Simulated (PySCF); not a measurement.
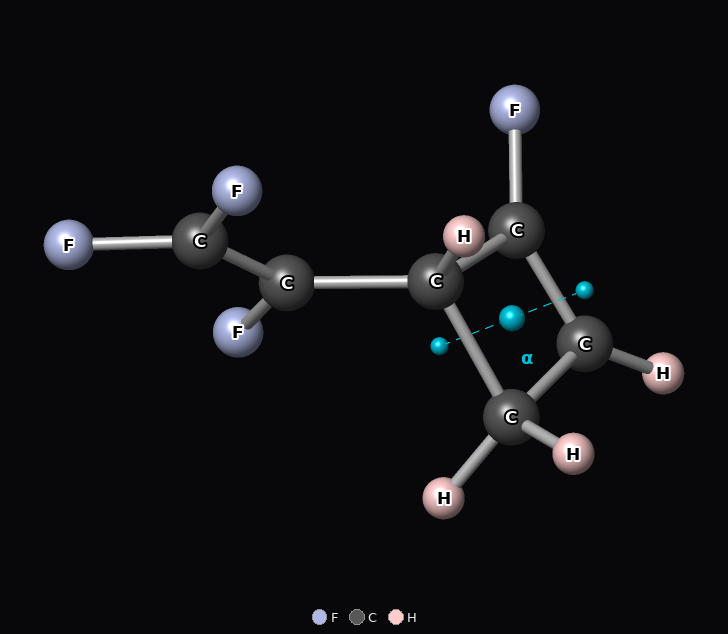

The small points mark where nucleus-independent chemical shifts (NICS) were computed: at the centre of each lettered ring and 1 Å above and below it. The computed structure is the end point of a PBE0-D3(BJ)/def2-SVP optimisation. No frequency run is at hand to confirm it as a minimum. Properties computed with GIAO PBE0/pcSseg-1 NMR shielding, non-relativistic, IEF-PCM chloroform (PySCF 2.14.0).

Give NICS(0), NICS(1) and the out-of-plane component NICS(1)zz for each ring (means of the two sides).

```csv
ring,members,NICS(0),NICS(1),NICS(1)zz
α,C4,−9.4,−3.2,−2.8
```

Values in ppm.

Run time: the PBE0/pcSseg-1 NMR shielding run behind this (14 atoms in its input) took 23 s of wall time on one thread of Arm Neoverse V2, with a peak memory of 0.97 GiB. The host was shared with other jobs, which can slow a run.
